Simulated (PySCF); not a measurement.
**C3H11OPSi: excited-state calculation**

The run: excited-state calculation of C3H11OPSi. Method and program: TDDFT PBE0/def2-SVPD, vertical, gas phase, core orbitals frozen in the response (PySCF 2.14.0).

The geometry comes from this level: GFN2-xTB.

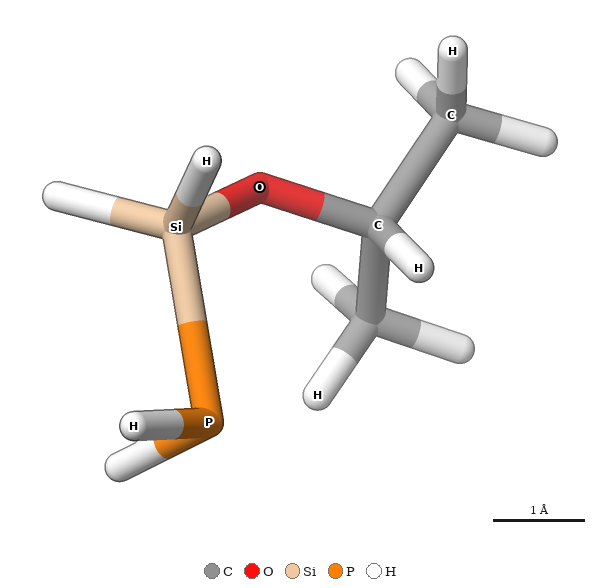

The structure as given in the input (stick view, seen at a tilt). Bond lengths as drawn: C–C 1.52 Å, C–H 1.09 to 1.10 Å, C–O 1.41 Å, H–P 1.38 Å, H–Si 1.46 to 1.47 Å, O–Si 1.61 Å and P–Si 2.25 Å.

**Summary**

- outcome: converged
- total energy: −826.233042 hartree
- HOMO: −7.36 eV
- LUMO: 0.20 eV
- dipole moment: 0.44 D
- mean polarisability: 94.19 a.u.
- lowest singlet excitation: 6.34 eV
- hardware: 1 CPU thread, shared host
- wall time: 42 s
- peak memory: 0.87 GiB

**Input file**
```
{"job": {"kind": "uv", "xc": "PBE0", "basis": "def2-SVPD", "nstates": 6, "ntriplets": 2}, "charge": 0, "multiplicity": 1}
C     -2.162228    -0.744103     0.366323
C     -0.827990    -0.007807     0.353603
C     -0.982486     1.448228    -0.071881
O      0.033567    -0.661415    -0.552587
Si     1.593831    -1.036981    -0.388323
P      2.617907     0.578494     0.793430
H     -2.842334    -0.274088     1.070995
H     -2.010799    -1.781115     0.654585
H     -2.603367    -0.721916    -0.626824
H     -0.384997    -0.037626     1.359492
H     -1.384782     1.496995    -1.080855
H     -0.008471     1.934701    -0.058103
H     -1.648704     1.972416     0.607721
H      1.989093    -1.171349    -1.783061
H      1.778908    -2.275467     0.380284
H      3.845864    -0.051464     0.841422
H      2.989990     1.344528    -0.296296
```

The first line tells a small driver script what to run in PySCF; the rest is the geometry in Å.

Command:
```bash
OMP_NUM_THREADS=1 python <driver script> task.json out
```

**The program's output**
```
coarse grid: 14416 points
cycle   1  E = -826.0342088285  dE =  4.243e-01  |g| = 6.696e-01  |ddm| = 6.021e+00
cycle   2  E = -825.8869174599  dE =  1.473e-01  |g| = 1.094e+00  |ddm| = 2.050e+00
cycle   3  E = -826.1239361706  dE = -2.370e-01  |g| = 1.173e-01  |ddm| = 1.312e+00
cycle   4  E = -826.1267675096  dE = -2.831e-03  |g| = 3.495e-02  |ddm| = 2.102e-01
cycle   5  E = -826.1270691520  dE = -3.016e-04  |g| = 4.669e-03  |ddm| = 5.729e-02
cycle   6  E = -826.1270746948  dE = -5.543e-06  |g| = 1.221e-03  |ddm| = 1.295e-02
final grid: 127776 points
cycle   7  E = -826.2330192295  dE = -2.866e-05  |g| = 1.003e-02  |ddm| = 1.225e-01
cycle   8  E = -826.2330026234  dE =  1.661e-05  |g| = 1.371e-02  |ddm| = 3.092e-02
cycle   9  E = -826.2330411015  dE = -3.848e-05  |g| = 1.516e-03  |ddm| = 1.704e-02
cycle  10  E = -826.2330416277  dE = -5.262e-07  |g| = 1.687e-04  |ddm| = 2.157e-03
cycle  11  E = -826.2330416337  dE = -5.976e-09  |g| = 5.883e-05  |ddm| = 4.115e-04
cycle  12  E = -826.2330416345  dE = -8.686e-10  |g| = 1.739e-05  |ddm| = 1.352e-04
```

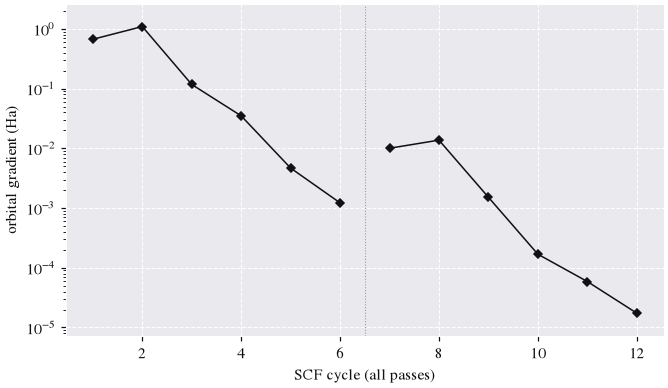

Convergence of the self-consistent field: orbital gradient against the SCF cycle. The dotted line marks the change from a coarse to the final integration grid. The first 6 cycles use a coarse grid, the final grid takes over at cycle 7, and the field converges after 12 cycles in all.

```
converged SCF energy = -826.2330416345

Static polarisability (au): isotropic 94.187, principal 81.796 94.708 106.058

Singlet excitations
state   eV       nm        f      main configurations
  1   6.3400    195.6   0.01215   H->L+1 0.94
  2   6.4973    190.8   0.02556   H->L 0.87
  3   6.7410    183.9   0.05025   H->L+2 0.88
  4   6.9304    178.9   0.01057   H-1->L 0.82
  5   7.1434    173.6   0.18459   H->L+3 0.70, H-1->L+1 0.11
  6   7.2902    170.1   0.06529   H-1->L+1 0.83

Triplet excitations (Tamm-Dancoff, eV): 5.5145 5.6358
```

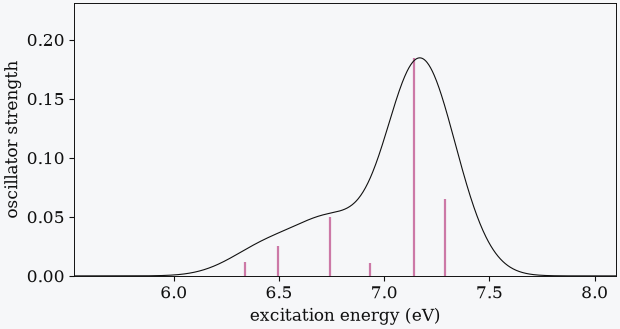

Computed excitations as sticks (degenerate states added up, dark ones marked on the axis), with a Gaussian envelope of 0.35 eV full width at half maximum, scaled to the tallest. Of the 6 states the lowest lies at 6.34 eV (f = 0.012); the strongest line is at 7.14 eV, or 174 nm (f = 0.185).

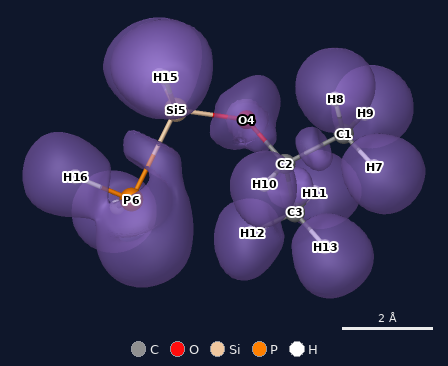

Isosurface of the ELF at 0.75 (purple), seen at a tilt. Only the valence region is drawn (cores and ρ < 0.01 e/Å³ removed). Values along the shortest contacts: C–O (1.41 Å): the ELF peaks at about 0.90 between the atoms, which marks a shared but strongly polarised pair.

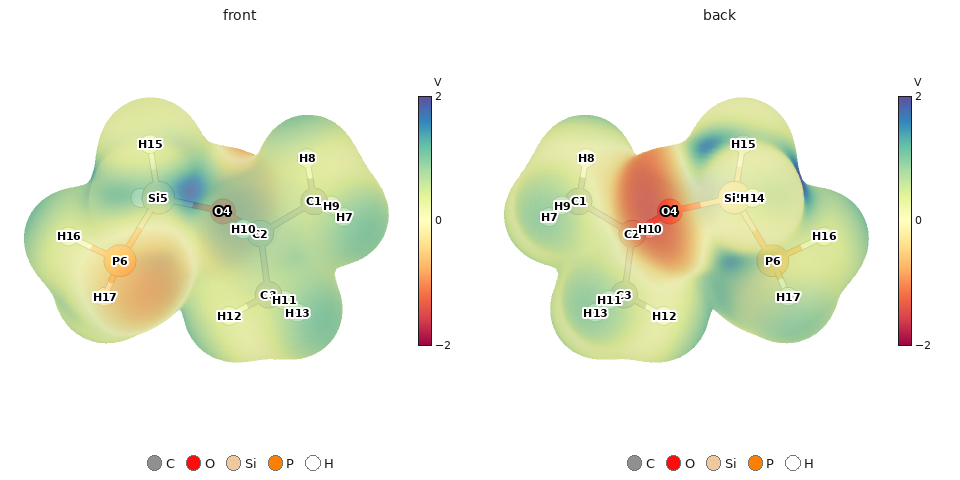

The electrostatic potential painted on the density surface at 0.004 e/bohr³, seen face on and from behind; the colour scale runs from red (negative) to blue (positive). Its dipole moment is 0.44 D.

Hardware: one thread of Arm Neoverse V1. The machine was shared with other jobs.
